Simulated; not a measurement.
**Nb wire along [110], 4 atoms a period: bands by functional and under strain**

Aim: is the Nb wire along [110], 4 atoms a period a metal or a semiconductor?

Main program and level: unnamed code; DFT PBE, plane waves, PAW; relaxation of a wire's period, in the first sound run; inputs show where later runs differ.

### Step 1. Starting point

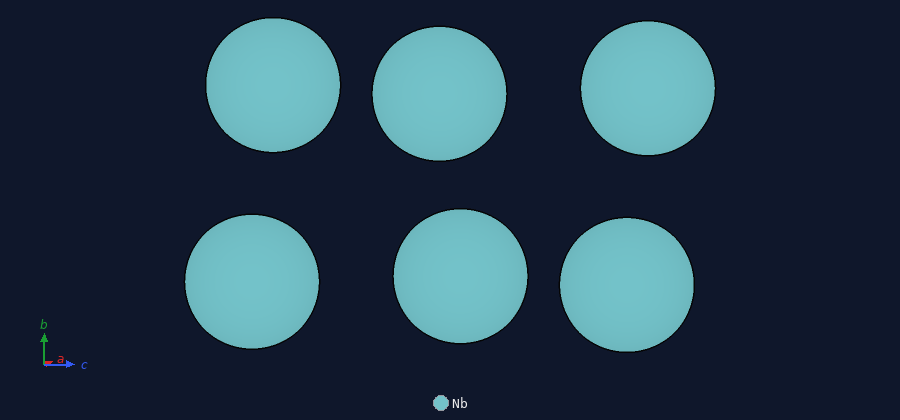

Start, viewed from the side, with the c axis across the page; niobium teal. Some periodic images of atoms are drawn too.

The cell holds 4 atoms: 4 Nb. Its edges and angles: a = 8.455 Å, b = 9.141 Å, c = 4.681 Å, α = 90.0°, β = 90.0°, γ = 90.0°. Vacuum lies along a and b. The structure's axis is c.

### Step 2. Relaxing the period

Band widths follow the bond lengths, so the wire is relaxed first. The atoms and the third cell vector are free; the box across stays fixed as vacuum. A Fermi-Dirac smearing is set since the result may be a metal. The pressure printed is a third of the stress's trace over the whole box, vacuum included; only the stress along the axis is relaxed.

input.yaml reads:

```yaml
crystal:
  lattice:
    - [8.455, 0.0, 0.0]
    - [0.0, 9.141, 0.0]
    - [0.0, 0.0, 4.6810468915]
  atoms:
    - { symbol: Nb, position: [0.402128918, 0.371950552, 0.0] }
    - { symbol: Nb, position: [0.597871082, 0.627997314, 0.0] }
    - { symbol: Nb, position: [0.402128918, 0.627997314, 0.5] }
    - { symbol: Nb, position: [0.597871082, 0.371950552, 0.5] }
kpoints:
  mp_grid: { grid: [1, 1, 18] }
scf:
  occupations: { method: fermi_dirac, width: 0.05 }
hamiltonian:
  xc: pbe
relax:
  cell: { fix: [a, b, alpha, beta, gamma] }
  max_steps: 60
```

Started as:

```
$ dft run input.yaml --threads 8 --pin off --max-ram 16384MiB --backend cpu --events-out ev --progress --plain --runs-dir out
```

Numbers of over 12 decimals in the logs are rounded to 6 here.

The program printed:

```text
Engine: dft, x86_64-unknown-linux-gnu
Pseudopotentials: kind: paw
Pseudopotential: Nb, paw, valence charge 13, recommended cutoff 420 eV (normal), Nb.paw
Functional definition: PBE
  parameter kappa = 0.804
  parameter beta = 0.066725
  exchange = pbe_x(kappa = kappa, mu = beta*pi^2/3)
  correlation = pbe_c(beta = beta)
Crystal: 4 atoms, lattice volume = 361.785 Å³
Basis set: ecut = 420 eV, 7049 PW (Γ), exchange–correlation on 120×128×64 points (8 copies of the dense FFT grid, shifted against one another)
Bands: 32, of which v1, the nominal top of the filled ones, is band 26 counted from 1 (25 counted from 0)
Symmetry: 8 space group operations
Space group: Pccm (ITA 49), of the structure as read, at distance tolerance 7.1e-5 Å
k-points: 10 of 18
Non-local potential: Nb, projectors of the file, l = 0: 3, l = 1: 2, l = 2: 2, l = 3: 1
PAW form: soft (Blöchl's): semilocal exchange-correlation on the pseudo side does not see the compensation charge
PAW one-centre angular grid: Nb, 590 points (default); XC on 64 Gauss nodes
Initial density: superposition of atomic densities (neutral atoms: chi_scale 0, normalization atom), corrected by the library's trained network
Initial wavefunctions: pseudopotential atomic-orbital guess
Functional: x = pbe(κ = 0.804, μ = 0.219515), c = pbe(β = 0.066725)
SCF iter   1: F=—  HF=-18196.588115 eV  |F-HF|=—  |Δ(HF+E_count)|=         —  Δρ=5.77e-3  dr2=2.18e-1  ethr=1.77e-3  ⟨swp⟩=6.4  Hψ=1316  notcnv=0
preconditioner: auto → LDOS  [metal: Δε(μ)=0.088 eV  Ē_g=1.842 eV  σ=0.050 eV  W_gap=0.41  n_scr=42 (ndim 8)  ℏωp=8.7 eV  f_vac=0.510  D(μ)=7.95/eV (n_scr^D=42)  β→1.0]
SCF iter   2: F=—  HF=-18196.572998 eV  |F-HF|=—  |Δ(HF+E_count)|=   1.51e-2  Δρ=2.85e-3  dr2=9.74e-2  ethr=4.19e-4  ⟨swp⟩=3.4  Hψ=592  notcnv=0
SCF iter   3: F=—  HF=-18196.566345 eV  |F-HF|=—  |Δ(HF+E_count)|=   6.65e-3  Δρ=8.65e-4  dr2=8.08e-3  ethr=1.87e-4  ⟨swp⟩=2.7  Hψ=490  notcnv=0
SCF iter   4: F=—  HF=-18196.566002 eV  |F-HF|=—  |Δ(HF+E_count)|=   3.44e-4  Δρ=2.34e-4  dr2=4.15e-4  ethr=1.55e-5  ⟨swp⟩=2.2  Hψ=464  notcnv=0
SCF iter   5: F=—  HF=-18196.566225 eV  |F-HF|=—  |Δ(HF+E_count)|=   2.23e-4  Δρ=7.59e-5  dr2=4.34e-5  ethr=7.99e-7  ⟨swp⟩=2.4  Hψ=478  notcnv=0
SCF iter   6: F=—  HF=-18196.566416 eV  |F-HF|=—  |Δ(HF+E_count)|=   1.91e-4  Δρ=2.94e-5  dr2=9.57e-6  ethr=8.35e-8  ⟨swp⟩=2.4  Hψ=575  notcnv=0
SCF iter   7: F=—  HF=-18196.566417 eV  |F-HF|=—  |Δ(HF+E_count)|=   5.51e-7  Δρ=1.06e-5  dr2=6.04e-7  ethr=1.84e-8  ⟨swp⟩=2.9  Hψ=643  notcnv=0
SCF iter   8: F=-18196.566417 eV  HF=-18196.566417 eV  |F-HF|=2.11e-9  |Δ(HF+E_count)|=   3.81e-7  Δρ=2.69e-6  dr2=5.22e-8  ethr=1.92e-10  ⟨swp⟩=5.6  Hψ=1265  notcnv=0
SCF 1 converged in 8 iterations: F = -18196.566417 eV  dr2 = 5.22e-8
  greatest PAW one-centre occupation: 0.998 electrons in one spin orbital (limit 2), on the Nb atom at site 3 (counted from 0), in its partial waves of l = 0
relax step   1: F+E_penalty+E_count = -18196.56641700 eV  Δ(F+E_penalty+E_count) = +0.000e0 eV  max|allowed force component| = 2.852e0 eV/Å  Δτ_max = 0.0000 Å  P = -5.309 GPa  Ω = 361.785 Å³  fix = [a, b, alpha, beta, gamma]  reactions: a -2.240, b -5.689 GPa  (8 SCF iters, dr2 threshold 1.00e-7 eV, accepted)
Crystal: 4 atoms, lattice volume = 352.372 Å³
Basis set: ecut = 420 eV, 6869 PW (Γ), exchange–correlation on 120×128×64 points (8 copies of the dense FFT grid, shifted against one another)
Initial density: handed on by an earlier stage of this run
Initial wavefunctions: those handed on with the density
SCF iter   1: F=—  HF=-18199.113407 eV  |F-HF|=—  |Δ(HF+E_count)|=         —  Δρ=1.74e-2  dr2=1.76e0  ethr=3.10e-3  ⟨swp⟩=9.2  Hψ=1551  notcnv=0
preconditioner: auto → LDOS  [metal: Δε(μ)=0.097 eV  Ē_g=2.406 eV  σ=0.050 eV  W_gap=0.44  n_scr=42 (ndim 8)  ℏωp=8.8 eV  f_vac=0.554  D(μ)=4.81/eV (n_scr^D=26)  β→1.0]
SCF iter   2: F=—  HF=-18198.945078 eV  |F-HF|=—  |Δ(HF+E_count)|=   1.68e-1  Δρ=1.03e-2  dr2=9.79e-1  ethr=3.10e-3  ⟨swp⟩=3.9  Hψ=748  notcnv=0
SCF iter   3: F=—  HF=-18198.843842 eV  |F-HF|=—  |Δ(HF+E_count)|=   1.01e-1  Δρ=2.87e-3  dr2=7.13e-2  ethr=1.88e-3  ⟨swp⟩=3.4  Hψ=585  notcnv=0
SCF iter   4: F=—  HF=-18198.836411 eV  |F-HF|=—  |Δ(HF+E_count)|=   7.43e-3  Δρ=7.70e-4  dr2=2.75e-3  ethr=1.37e-4  ⟨swp⟩=2.3  Hψ=556  notcnv=0
SCF iter   5: F=—  HF=-18198.837943 eV  |F-HF|=—  |Δ(HF+E_count)|=   1.53e-3  Δρ=2.25e-4  dr2=2.99e-4  ethr=5.29e-6  ⟨swp⟩=2.8  Hψ=638  notcnv=0
SCF iter   6: F=—  HF=-18198.838347 eV  |F-HF|=—  |Δ(HF+E_count)|=   4.04e-4  Δρ=9.40e-5  dr2=4.27e-5  ethr=5.76e-7  ⟨swp⟩=2.1  Hψ=542  notcnv=0
SCF iter   7: F=—  HF=-18198.838364 eV  |F-HF|=—  |Δ(HF+E_count)|=   1.66e-5  Δρ=2.73e-5  dr2=1.62e-6  ethr=8.21e-8  ⟨swp⟩=2.0  Hψ=536  notcnv=0
SCF iter   8: F=-18198.838371 eV  HF=-18198.838370 eV  |F-HF|=4.23e-7  |Δ(HF+E_count)|=   6.53e-6  Δρ=9.04e-6  dr2=1.68e-7  ethr=7.69e-10  ⟨swp⟩=5.9  Hψ=1241  notcnv=0
SCF 2 converged in 8 iterations: F = -18198.838371 eV  dr2 = 1.68e-7
relax step   2: F+E_penalty+E_count = -18198.83837060 eV  Δ(F+E_penalty+E_count) = -2.272e0 eV  max|allowed force component| = 1.626e0 eV/Å  Δτ_max = 0.1950 Å  P = -1.697 GPa  Ω = 352.372 Å³  energy of the carried Pulay correction = +3.238e-4 eV  fix = [a, b, alpha, beta, gamma]  reactions: a +0.719, b -2.765 GPa  (8 SCF iters, dr2 threshold 4.00e-7 eV, accepted)
Crystal: 4 atoms, lattice volume = 346.995 Å³
Basis set: ecut = 420 eV, 6793 PW (Γ), exchange–correlation on 120×128×64 points (8 copies of the dense FFT grid, shifted against one another)
iter 1 solved again at ethr=1.19e-3 eV; its pass at ethr=3.10e-3 eV (dr2=6.20e-1 eV) is discarded
SCF iter   1: F=—  HF=-18199.458877 eV  |F-HF|=—  |Δ(HF+E_count)|=         —  Δρ=1.51e-2  dr2=6.41e-1  ethr=1.19e-3  ⟨swp⟩=1.3  Hψ=1952  notcnv=0
preconditioner: auto → LDOS  [metal: Δε(μ)=0.076 eV  Ē_g=2.566 eV  σ=0.050 eV  W_gap=0.34  n_scr=42 (ndim 8)  ℏωp=8.9 eV  f_vac=0.563  D(μ)=6.06/eV (n_scr^D=38)  β→1.0]
SCF iter   2: F=—  HF=-18199.419296 eV  |F-HF|=—  |Δ(HF+E_count)|=   3.96e-2  Δρ=4.95e-3  dr2=1.68e-1  ethr=1.19e-3  ⟨swp⟩=3.6  Hψ=554  notcnv=0
SCF iter   3: F=—  HF=-18199.422446 eV  |F-HF|=—  |Δ(HF+E_count)|=   3.15e-3  Δρ=1.95e-3  dr2=3.72e-2  ethr=3.23e-4  ⟨swp⟩=3.5  Hψ=609  notcnv=0
SCF iter   4: F=—  HF=-18199.418923 eV  |F-HF|=—  |Δ(HF+E_count)|=   3.52e-3  Δρ=7.24e-4  dr2=2.25e-3  ethr=7.15e-5  ⟨swp⟩=2.2  Hψ=502  notcnv=0
SCF iter   5: F=—  HF=-18199.419070 eV  |F-HF|=—  |Δ(HF+E_count)|=   1.47e-4  Δρ=1.63e-4  dr2=1.38e-4  ethr=4.33e-6  ⟨swp⟩=2.6  Hψ=560  notcnv=0
[...]
[... from here on, the SCF cycles and remarks between the steps are left out ...]
relax step   4: F+E_penalty+E_count = -18199.67384922 eV  Δ(F+E_penalty+E_count) = -2.545e-1 eV  max|allowed force component| = 3.495e-1 eV/Å  Δτ_max = 0.0736 Å  P = -1.121 GPa  Ω = 333.646 Å³  energy of the carried Pulay correction = +9.941e-4 eV  fix = [a, b, alpha, beta, gamma]  reactions: a -0.454, b -0.079 GPa  (7 SCF iters, dr2 threshold 4.00e-7 eV, accepted)
relax step   5: F+E_penalty+E_count = -18199.93842133 eV  Δ(F+E_penalty+E_count) = -2.646e-1 eV  max|allowed force component| = 4.055e-2 eV/Å  Δτ_max = 0.0362 Å  P = -0.664 GPa  Ω = 316.433 Å³  energy of the carried Pulay correction = +1.643e-3 eV  fix = [a, b, alpha, beta, gamma]  reactions: a +0.335, b +0.220 GPa  (7 SCF iters, dr2 threshold 4.00e-7 eV, accepted)
relax step   6: F+E_penalty+E_count = -18200.35020539 eV  Δ(F+E_penalty+E_count) = -4.118e-1 eV  max|allowed force component| = 3.767e-1 eV/Å  Δτ_max = 0.0545 Å  P = -0.933 GPa  Ω = 298.344 Å³  energy of the carried Pulay correction = +2.362e-3 eV  fix = [a, b, alpha, beta, gamma]  reactions: a +1.071, b +0.840 GPa  (8 SCF iters, dr2 threshold 4.00e-7 eV, accepted)
relax step   7: F+E_penalty+E_count = -18201.14848126 eV  Δ(F+E_penalty+E_count) = -7.983e-1 eV  max|allowed force component| = 3.291e-1 eV/Å  Δτ_max = 0.0576 Å  P = -1.551 GPa  Ω = 280.254 Å³  energy of the carried Pulay correction = +3.121e-3 eV  fix = [a, b, alpha, beta, gamma]  reactions: a +0.846, b +0.665 GPa  (9 SCF iters, dr2 threshold 4.00e-7 eV, accepted)
relax step   8: F+E_penalty+E_count = -18201.81370614 eV  Δ(F+E_penalty+E_count) = -6.652e-1 eV  max|allowed force component| = 2.131e-1 eV/Å  Δτ_max = 0.0437 Å  P = -1.137 GPa  Ω = 262.608 Å³  energy of the carried Pulay correction = +3.904e-3 eV  fix = [a, b, alpha, beta, gamma]  reactions: a +0.560, b +0.525 GPa  (8 SCF iters, dr2 threshold 4.00e-7 eV, accepted)
relax step   9: F+E_penalty+E_count = -18202.13794635 eV  Δ(F+E_penalty+E_count) = -3.242e-1 eV  max|allowed force component| = 4.349e-2 eV/Å  Δτ_max = 0.0444 Å  P = +0.010 GPa  Ω = 244.992 Å³  energy of the carried Pulay correction = +4.731e-3 eV  fix = [a, b, alpha, beta, gamma]  reactions: a +0.031, b +0.242 GPa  (7 SCF iters, dr2 threshold 4.00e-7 eV, accepted)
relax step  10: F+E_penalty+E_count = -18202.13915770 eV  Δ(F+E_penalty+E_count) = -1.211e-3 eV  max|allowed force component| = 9.489e-3 eV/Å  Δτ_max = 0.0069 Å  P = +0.133 GPa  Ω = 244.168 Å³  energy of the carried Pulay correction = +4.771e-3 eV  fix = [a, b, alpha, beta, gamma]  reactions: a +0.184, b +0.164 GPa  (6 SCF iters, dr2 threshold 1.49e-7 eV, accepted)
relax step  11: F+E_penalty+E_count = -18202.13917699 eV  Δ(F+E_penalty+E_count) = -1.929e-5 eV  max|allowed force component| = 2.258e-4 eV/Å  Δτ_max = 0.0005 Å  P = +0.105 GPa  Ω = 244.282 Å³  energy of the carried Pulay correction = +4.766e-3 eV  fix = [a, b, alpha, beta, gamma]  reactions: a +0.158, b +0.154 GPa  (6 SCF iters, dr2 threshold 6.33e-9 eV, accepted)
Basis set: ecut = 420 eV, 4773 PW (Γ), exchange–correlation on 120×128×48 points (8 copies of the dense FFT grid, shifted against one another)
Initial wavefunctions: pseudopotential atomic-orbital guess (no wavefunctions were taken with the density)
iter 1 solved again at ethr=1.40e-7 eV; its pass at ethr=3.10e-3 eV (dr2=7.29e-5 eV) is discarded
SCF iter   1: F=—  HF=-18202.137229 eV  |F-HF|=—  |Δ(HF+E_count)|=         —  Δρ=1.51e-4  dr2=6.25e-6  ethr=1.40e-7  ⟨swp⟩=4.4  Hψ=2395  notcnv=0
SCF iter   2: F=—  HF=-18202.137248 eV  |F-HF|=—  |Δ(HF+E_count)|=   1.85e-5  Δρ=1.68e-5  dr2=3.43e-7  ethr=1.20e-8  ⟨swp⟩=2.0  Hψ=580  notcnv=0
SCF iter   3: F=—  HF=-18202.137353 eV  |F-HF|=—  |Δ(HF+E_count)|=   1.05e-4  Δρ=5.63e-6  dr2=9.51e-8  ethr=6.60e-10  ⟨swp⟩=2.2  Hψ=585  notcnv=0
SCF iter   4: F=—  HF=-18202.137353 eV  |F-HF|=—  |Δ(HF+E_count)|=   3.02e-8  Δρ=1.31e-6  dr2=1.55e-8  ethr=1.83e-10  ⟨swp⟩=2.6  Hψ=656  notcnv=0
SCF iter   5: F=—  HF=-18202.137353 eV  |F-HF|=—  |Δ(HF+E_count)|=   3.04e-9  Δρ=3.01e-7  dr2=3.94e-10  ethr=2.99e-11  ⟨swp⟩=2.6  Hψ=581  notcnv=0
SCF iter   6: F=—  HF=-18202.137353 eV  |F-HF|=—  |Δ(HF+E_count)|=  3.64e-12  Δρ=1.11e-7  dr2=5.51e-11  ethr=1.00e-12  ⟨swp⟩=5.3  Hψ=1214  notcnv=0
SCF iter   7: F=-18202.137353 eV  HF=-18202.137353 eV  |F-HF|=7.28e-12  |Δ(HF+E_count)|=  1.09e-11  Δρ=2.15e-8  dr2=2.15e-12  ethr=1.00e-12  ⟨swp⟩=5.0  Hψ=1019  notcnv=0
SCF 12 converged in 7 iterations: F = -18202.137353 eV  dr2 = 2.15e-12
relax step  12: F+E_penalty+E_count = -18202.13735280 eV  Δ(F+E_penalty+E_count) = +1.824e-3 eV  max|allowed force component| = 5.889e-4 eV/Å  Δτ_max = 0.0000 Å  P = +0.103 GPa  Ω = 244.282 Å³  fix = [a, b, alpha, beta, gamma]  reactions: a +0.158, b +0.154 GPa  stress off target by 4.00e-3 GPa on what of the cell is left free  SCF on the basis re-selected at this cell (its energy is not comparable with the rows above)  (7 SCF iters)
basis re-selected at this cell: Δ(F+E_penalty+E_count) = +1.824e-3 eV, ΔP = -0.002 GPa vs the last step (what re-selecting the basis moved, of the pressure what is left beyond the Pulay correction that the steps carried, after the strain that the cell walked since its last selection, with what the two solves' SCF thresholds leave and, on support functions, any second-order correction that the steps lacked; it is no measure of the basis error at this ecutwfc). The dense FFT grid was sized anew with the basis: this SCF ran on 60×64×24 points, the steps before it on 60×64×32, so part of this shift can come from that change (see relax.cell in the input reference). [rest of the remark cut]
SCF converged after 7 iterations
Free energy (F): -18202.137353 eV
Harris-Foulkes:  -18202.137353 eV  (|F-HF|=7.28e-12)
Internal energy: -18202.115669 eV  (E = F + TS)
E sigma→0 (E₀):  -18202.126511 eV
Entropy (-TS):   -0.021684 eV (-5.421 meV/atom)
Fermi energy:    3.342127 eV
--- Per-component energies (eV) ---
  E_band       = -1037.718304
  E_kinetic    = 1579.101850
  E_local      = -12369.917339  (includes V_loc(G=0)·N_el)
  E_nonlocal   = 489.658362
  E_hartree    = 5271.358699
  E_xc         = -696.926586
  E_vxc        = -844.568746  (∫ρ·V_xc dr)
  E_paw        = -12296.496402  (= ΣΔE_a)
  E_vpaw       = -434.709996  (= ΣTr[D̂ρ^β])
  E_aug_tail   = 0.000027  (compensation charges beyond the density's cutoff)
  E_ewald      = -178.894280
  E_smearing   = -0.021684  (= −TS)
  E_closure    = -0.000000  (closes the sum)
  Σ components = -18202.137353   (vs F -18202.137353, Δ=0.00e0)
--- Forces (eV/Å), atoms counted from 1 ---
  atom   1  Nb    -0.00058891    -0.00042089    -0.00000000
  atom   2  Nb     0.00058891     0.00042089     0.00000000
  atom   3  Nb    -0.00058891     0.00042089    -0.00000000
  atom   4  Nb     0.00058891    -0.00042089     0.00000000
  max |Σ_I F_I| component: 1.08e-19 eV/Å
--- Stress (GPa, compression-positive) ---
        0.158430      -0.000000       0.000000
       -0.000000       0.154198       0.000000
        0.000000       0.000000      -0.003998
  P = ⅓ Tr σ = 0.1029 GPa (1.029 kbar)
--- Relaxed structure (11 steps of the walk, 11 accepted, 1 SCFs on fresh bases) ---
  F+E_penalty+E_count = -18202.13735280 eV   max|allowed force component| = 5.889e-4 eV/Å   (the final SCF, on the basis selected at the relaxed cell)
  cell:  # Å, volume = 244.2819 Å³
    - [8.455, 0, 0]
    - [0, 9.141, 0]
    - [0, 0, 3.160705]
  atoms:
    - { symbol: Nb, position: [0.375785, 0.385170, 2.6413932737714065e-18] }
    - { symbol: Nb, position: [0.624215, 0.614778, -2.6413932737714065e-18] }
    - { symbol: Nb, position: [0.375785, 0.614778, 0.5] }
    - { symbol: Nb, position: [0.624215, 0.385170, 0.5] }
```

It took 5.6 s on 8 threads of AMD EPYC 9B45 (Zen 5), shared host; peak memory 0.96 GiB.

Step by step:

| step | energy less that of the first step (eV) | largest force component (eV/Å) | pressure (GPa) | volume (Å³) |
| --- | --- | --- | --- | --- |
| 1 | 0.0000 | 2.8520 | -5.31 | 361.78 |
| 2 | -2.2720 | 1.6258 | -1.70 | 352.37 |
| 3 | -2.8529 | 0.8787 | 0.26 | 347.00 |
| 4 | -3.1074 | 0.3495 | -1.12 | 333.65 |
| 5 | -3.3720 | 0.0405 | -0.66 | 316.43 |
| 6 | -3.7838 | 0.3767 | -0.93 | 298.34 |
| 7 | -4.5821 | 0.3291 | -1.55 | 280.25 |
| 8 | -5.2473 | 0.2131 | -1.14 | 262.61 |
| 9 | -5.5715 | 0.0435 | 0.01 | 244.99 |
| 10 | -5.5727 | 0.0095 | 0.13 | 244.17 |
| 11 | -5.5728 | 0.0002 | 0.10 | 244.28 |
| 12* | -5.5709 | 0.0006 | 0.10 | 244.28 |

Relaxation steps marked * repeat the geometry before them on a plane-wave basis chosen anew for their cell, so energy and pressure can jump there.

The run keeps the 8 symmetry operations that it works with, so distortions that break them were not tested.

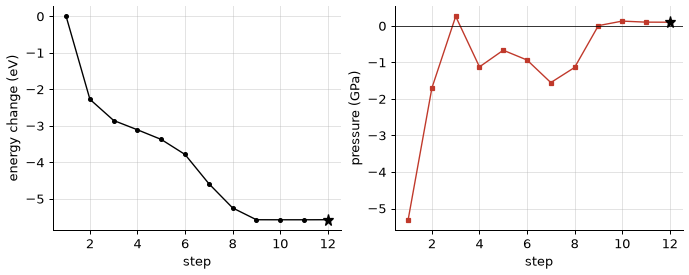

Energy and pressure along the relaxation. Stars mark steps on a basis chosen anew.

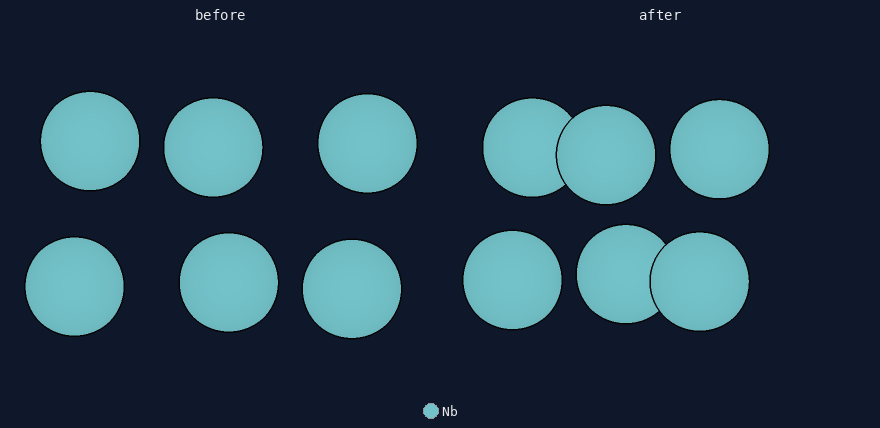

The structure before and after the relaxation, drawn at the same scale.

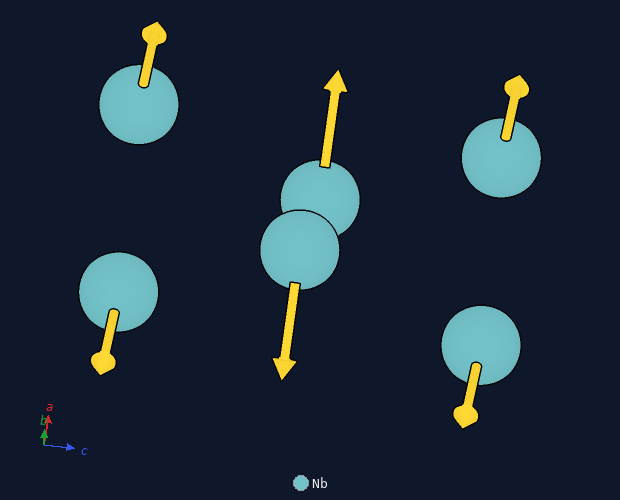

Displacements in the relaxation, exaggerated, measured against the changing cell; the longest in the cell stands for 0.25 Å. Some periodic images of atoms are drawn too.

| cell as run | before | after | change |
| --- | --- | --- | --- |
| c (Å) | 4.681 | 3.161 | -32.5 % |

The atoms that moved most (Å, along periodic axes as changes of fractional coordinates times the final cell, across vacuum about the mean position):

| atom | dx | dy | dz | length |
| --- | --- | --- | --- | --- |
| Nb1 | -0.223 | 0.121 | 0.000 | 0.253 |
| Nb2 | 0.223 | -0.121 | 0.000 | 0.253 |
| Nb3 | -0.223 | -0.121 | 0.000 | 0.253 |
| Nb4 | 0.223 | 0.121 | 0.000 | 0.253 |

The relaxed structure:

```xyz
4
Lattice="8.4550 0.0000 0.0000 0.0000 9.1410 0.0000 0.0000 0.0000 3.1607" Properties=species:S:1:pos:R:3
Nb    3.1773    3.5208    0.0000
Nb    5.2777    5.6197    0.0000
Nb    3.1773    5.6197    1.5804
Nb    5.2777    3.5208    1.5804
```

This step gave:

```
energy at zero smearing    : -18202.1265 eV
cell length along the wire : 3.161 Å
```

The cell's length comes to 3.161 Å with spin left out. That is -32 % against the start, more than a small adjustment. 4 contacts a cell pass between under 1.1 and over 1.27 times the sum of covalent radii, so the wire has rearranged from the shape that names it.

[end of part 1 of 4]

[Logs are printed without paths, hosts, clocks, repeated set-up lines and the standing remarks that a program may print on its own settings, such as how far it seeks lower states.]

[Hosts, paths, dates, database ids (printed as entryN), source tags and the programs' standing remarks are cut or masked in the printed files.]
